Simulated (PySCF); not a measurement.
# Excited-state calculation, with input and output: C4H12OSi

The run: excited-state calculation of C4H12OSi, SMILES CC(C)(C)O[SiH3]. Method and program: TDDFT PBE0/def2-SVPD, vertical, gas phase, core orbitals frozen in the response (PySCF 2.14.0).

The geometry comes from this level: GFN2-xTB. It belongs to a series of runs on one base structure; here: PBE0/def2-SVPD; 12 states.

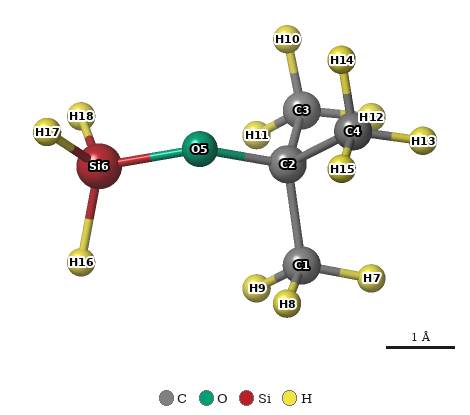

**Figure 1.** The structure as given in the input (ball-and-stick view, seen at a tilt; atoms are numbered from 1 in the order of the input).

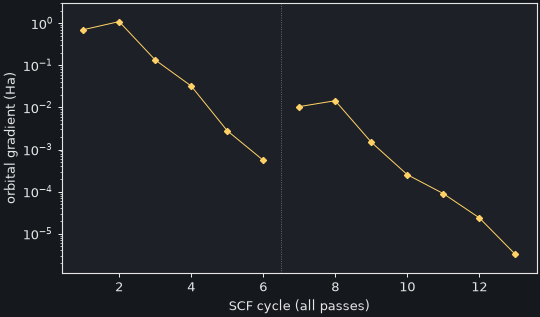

**Figure 2.** Convergence of the self-consistent field: orbital gradient against the SCF cycle. The dotted line marks the change from a coarse to the final integration grid. The first 6 cycles use a coarse grid, the final grid takes over at cycle 7, and the field converges after 13 cycles in all.

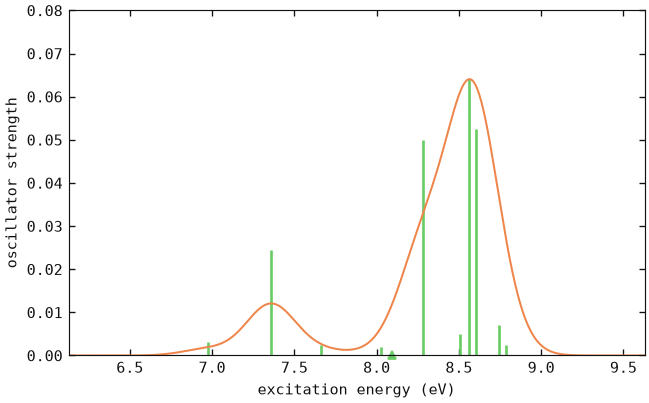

**Figure 3.** Computed excitations as sticks (degenerate states added up, dark ones marked on the axis), with a Gaussian envelope of 0.35 eV full width at half maximum, scaled to the tallest. Of the 12 states the lowest lies at 6.97 eV (f = 0.003); the strongest line is at 8.56 eV, or 145 nm (f = 0.064).

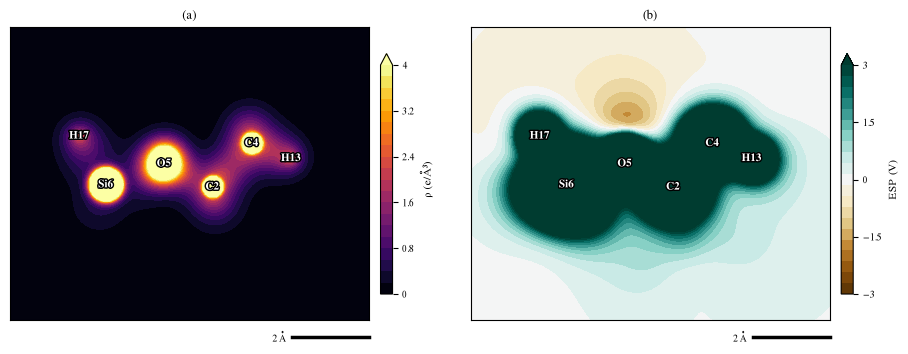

**Figure 4.** (a) electron density; (b) electrostatic potential on the plane of atoms C4, C2 and O5. Atoms in the plane: C, O, Si and H. Si–O (1.61 Å): ρ at the midpoint is about 1.2 e/Å³. C–H (1.09 Å): ρ is about 1.9 e/Å³ halfway. Si–H (1.45 Å): ρ is about 0.81 e/Å³ halfway.

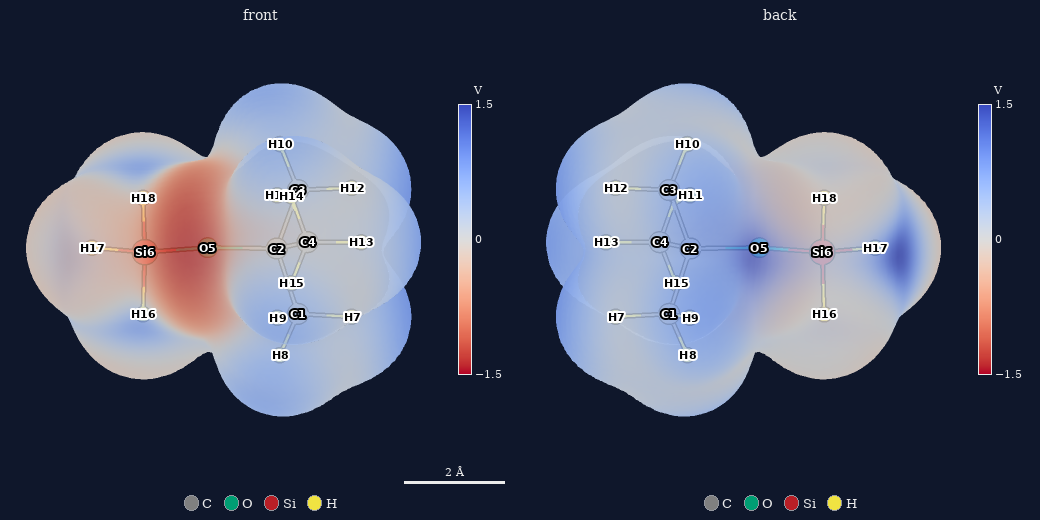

**Figure 5.** The molecular electrostatic potential painted on the density surface at 0.002 e/bohr³, seen at a tilt and from behind; red is negative and blue positive.

The input and output of the run follow.

### The input
```
{"job": {"kind": "uv", "xc": "PBE0", "basis": "def2-SVPD", "nstates": 12, "ntriplets": 5, "tda": false}, "charge": 0, "multiplicity": 1}
C     -0.655694    -0.735489    -1.215386
C     -0.385715     0.179118    -0.019410
C     -0.692643    -0.553800     1.287695
C     -1.237158     1.448677    -0.123988
O      0.956843     0.601679    -0.030104
Si     2.377515    -0.152708     0.045400
H     -1.710401    -0.992280    -1.264159
H     -0.370396    -0.230963    -2.135276
H     -0.072260    -1.648473    -1.126073
H     -0.435374     0.079347     2.133433
H     -0.107020    -1.467698     1.349070
H     -1.748471    -0.805331     1.340985
H     -2.295080     1.201362    -0.119228
H     -1.021599     2.105915     0.714632
H     -0.998782     1.976230    -1.044031
H      2.581341    -1.086896    -1.067931
H      3.258927     1.002228    -0.025911
H      2.547211    -0.914600     1.288627
```

The first line tells a small driver script what to run in PySCF; the rest is the geometry in Å.

Run as:
```bash
OMP_NUM_THREADS=1 python <driver script> task.json out
```

### What the program printed
```
coarse grid: 14496 points
cycle   1  E = -523.5612671002  dE =  4.285e-01  |g| = 7.012e-01  |ddm| = 1.265e+01
cycle   2  E = -523.4219997481  dE =  1.393e-01  |g| = 1.096e+00  |ddm| = 4.773e+00
cycle   3  E = -523.6605263915  dE = -2.385e-01  |g| = 1.347e-01  |ddm| = 3.270e+00
cycle   4  E = -523.6641834425  dE = -3.657e-03  |g| = 3.238e-02  |ddm| = 3.861e-01
cycle   5  E = -523.6644377245  dE = -2.543e-04  |g| = 2.806e-03  |ddm| = 1.943e-01
cycle   6  E = -523.6644395745  dE = -1.850e-06  |g| = 5.567e-04  |ddm| = 1.170e-02
final grid: 132432 points
cycle   7  E = -523.7411250454  dE = -4.980e-05  |g| = 1.047e-02  |ddm| = 4.137e-01
cycle   8  E = -523.7411057849  dE =  1.926e-05  |g| = 1.445e-02  |ddm| = 1.114e-01
cycle   9  E = -523.7411491047  dE = -4.332e-05  |g| = 1.496e-03  |ddm| = 4.578e-02
cycle  10  E = -523.7411495797  dE = -4.750e-07  |g| = 2.531e-04  |ddm| = 3.615e-03
cycle  11  E = -523.7411495931  dE = -1.338e-08  |g| = 8.986e-05  |ddm| = 1.167e-03
cycle  12  E = -523.7411495949  dE = -1.836e-09  |g| = 2.385e-05  |ddm| = 4.562e-04
cycle  13  E = -523.7411495950  dE = -1.298e-10  |g| = 3.232e-06  |ddm| = 9.051e-05
converged SCF energy = -523.7411495950

Static polarisability (au): isotropic 78.908, principal 75.109 75.884 85.732

Singlet excitations
state   eV       nm        f      main configurations
  1   6.9724    177.8   0.00310   H->L 0.93
  2   7.3571    168.5   0.02444   H-1->L 0.94
  3   7.6607    161.8   0.00245   H->L+1 0.94
  4   8.0291    154.4   0.00200   H-1->L+1 0.92
  5   8.0959    153.1   0.00000   H->L+3 0.71, H->L+2 0.24
  6   8.2845    149.7   0.04990   H->L+2 0.67, H->L+3 0.23
  7   8.5062    145.8   0.00488   H->L+4 0.44, H-1->L+3 0.25, H->L+5 0.24
  8   8.5612    144.8   0.06406   H-1->L+2 0.84
  9   8.6055    144.1   0.05262   H-1->L+3 0.52, H->L+4 0.36
 10   8.7441    141.8   0.00713   H-2->L 0.82
 11   8.7835    141.2   0.00157   H-1->L+4 0.35, H-1->L+5 0.34, H->L+5 0.17
 12   8.7848    141.1   0.00095   H->L+5 0.46, H->L+4 0.13, H-1->L+4 0.13

Triplet excitations (Tamm-Dancoff, eV): 6.6984 7.0500 7.4833 7.8221 7.8256
```

### Summary

- outcome: converged
- total energy: −523.741150 hartree
- HOMO: −7.97 eV
- LUMO: 0.32 eV
- dipole moment: 1.30 D
- mean polarisability: 78.91 a.u.
- lowest singlet excitation: 6.97 eV
- hardware: 1 CPU thread, shared host
- wall time: 42 s
- peak memory: 0.95 GiB

Settings chosen away from the usual ones: PBE0/def2-SVPD; 12 states.

Hardware: one thread of Arm Neoverse V2. The machine was shared with other jobs.
